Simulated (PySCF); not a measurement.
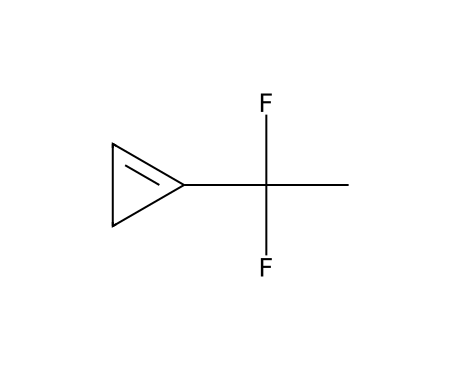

Skeletal drawing of a molecule.

**Give its SMILES.**

CC(F)(F)C1=CC1

**Give the formula, hydrogens included.**

C5H6F2.

**An optimisation with PBE0-D3(BJ)/def2-SVP gave a structure of which point group?**

C1. Other conformers may differ.

More results for the same structure follow; atom numbers are the same in all pictures, views and colours differ. The computed structure is the end point of a PBE0-D3(BJ)/def2-SVP optimisation. No frequency run is at hand to confirm it as a minimum.

**NMR shielding**

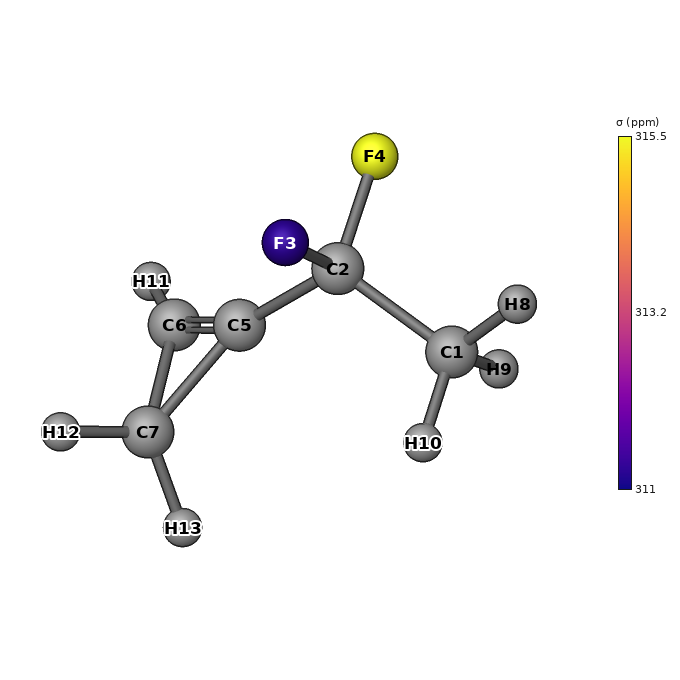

Atoms are coloured by their isotropic NMR shieldings (F only, the others grey). No frequency run is at hand to confirm it as a minimum. Method: GIAO PBE0/6-31G* NMR shielding, non-relativistic, gas phase (PySCF 2.14.0).

Give the isotropic NMR shieldings of the F atoms atom by atom.

```
atom  σ (ppm)
  F3    311.3
  F4    315.5
```

**Electronic properties**

No frequency run is at hand to confirm it as a minimum. Properties computed with PBE0/def2-SVP, gas phase (PySCF 2.14.0).

Computed properties:

- dipole moment: 1.97 D
- HOMO energy (Kohn–Sham orbital): −7.50 eV
- LUMO energy (Kohn–Sham orbital): −0.23 eV
- HOMO–LUMO gap: 7.28 eV

**Ring current**

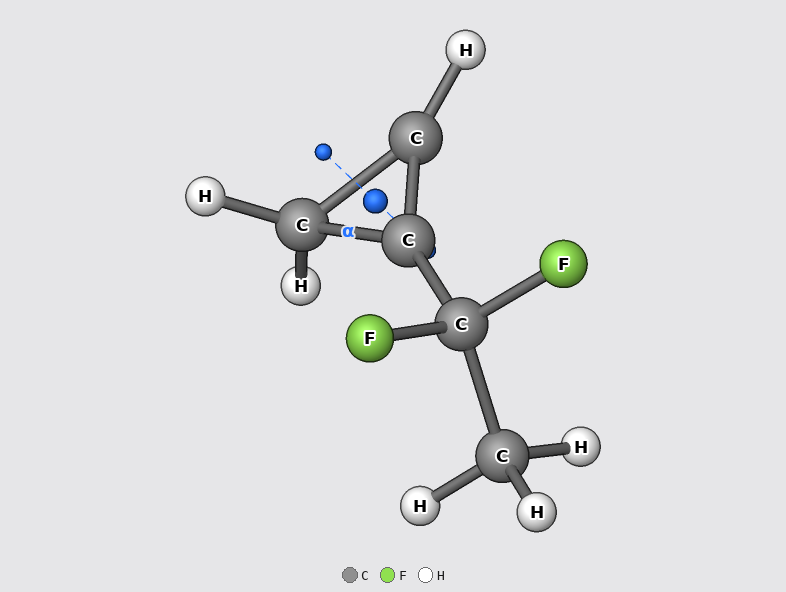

The small points mark where nucleus-independent chemical shifts (NICS) were computed: at the centre of each lettered ring and 1 Å above and below it. No frequency run is at hand to confirm it as a minimum. Properties computed with GIAO PBE0/6-311+G(2d,p) NMR shielding, non-relativistic, gas phase (PySCF 2.14.0).

Give NICS(0), NICS(1) and the out-of-plane component NICS(1)zz for each ring (means of the two sides).

```
ring  members  NICS(0)  NICS(1)  NICS(1)zz
   α       C3    −29.8     −6.7      −14.3
```

Values in ppm.

Wall-clock times with 13 atoms in the input: PBE0/6-31G* NMR shielding, 18 s; PBE0/def2-SVP NMR shielding, 20 s; PBE0/6-311+G(2d,p) NMR shielding, 52 s; PBE0-D3(BJ)/def2-SVP geometry optimisation, 3 min. They ran on one thread of Arm Neoverse N1. The times give a sense of scale, and aren't a controlled comparison. The hosts were shared with other jobs, which can slow a run.
